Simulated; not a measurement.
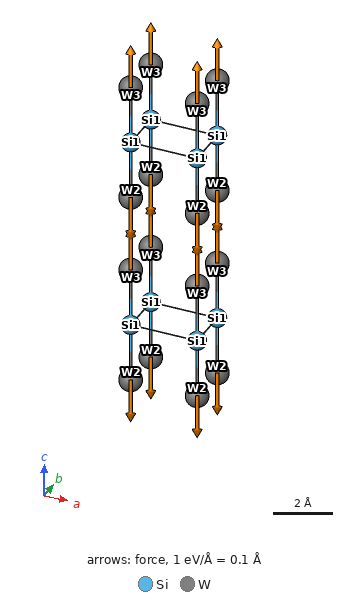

Starting geometry of crystalline SiW2 (a generated structure, set up in P6/mmm) (coarse preliminary run) with the computed forces as orange arrows. The picture is a ball-and-stick view of the cell of the calculation, seen slightly off an axis.

These are results of DFT PBE, scalar-relativistic, plane waves, PAW, not measurements.

Input file:
```yaml
crystal:
  lattice:
    - [3.08147635, 0.0, 0.0]
    - [-1.54073817, 2.6686368, 0.0]
    - [0.0, 0.0, 6.41546336]
  atoms:
    - { symbol: Si, position: [0.0, 0.0, 0.0] }
    - { symbol: W, position: [0.0, 0.0, 0.69902438] }
    - { symbol: W, position: [0.0, 0.0, 0.30097562] }
basis:
  ecutwfc: 420
kpoints:
  mp_grid: { grid: [6, 6, 4] }
hamiltonian:
  xc: pbe
scf:
  occupations: { method: gaussian, width: 0.1 }
  lower_state_search: "off"
output:
  forces: true
  stress: true
  eigenvalues: true
relax:
  adjacent_minimum: "off"
  f_tol: 0.04
  max_steps: 70
  cell: { stress_tol: 0.4 }
```

Launched with:
```bash
dft run input.yaml --threads 1 --pin off --max-ram 2560MiB --backend cpu --events-out ev --progress --plain --runs-dir out
```

> What follows when this structure is relaxed?

It isn't relaxed: the largest force vector, on W atoms, is 15.03 eV/Å. The atoms end up moving mostly along the starting forces (cosine between the two patterns 1.00). The largest moves relative to the cell, 0.26 Å, are those of W2 and W3. W3 goes along +c. Si stays in place. The drawn cell changes as follows: a = b 3.081 → 2.747 Å (−10.9 %), c 6.415 → 7.857 Å (+22.5 %); the volume changes by −2.7 %. Among the contacts that change: Si1–W2 1.931 → 2.620 Å, W2–W2 3.081 → 2.747 Å, Si1–Si1 3.081 → 2.747 Å, W2–W3 2.554 → 2.616 Å. The space group stays P6/mmm (No. 191). Over 10 accepted moves (13 points after the start) the energy falls by 2054 meV per atom. The largest force component goes from 15 to 0.0044 eV/Å. Pressure: 38.38 GPa at the start and 0.00 GPa at the end. The line search rejected the trial step at point 9 of the run, counted from 0. The SCF was repeated twice at an unchanged geometry on a basis and grid sized afresh for the cell, which shifted the energy by 5.0 meV per atom at most.

Run time: the PBE cell relaxation behind this (3 atoms in its input) took 11 s on one thread of Intel Xeon 6975P-C (Granite Rapids), with a peak memory of 0.38 GiB. The host was shared, so the time is rough. The program was a development build.
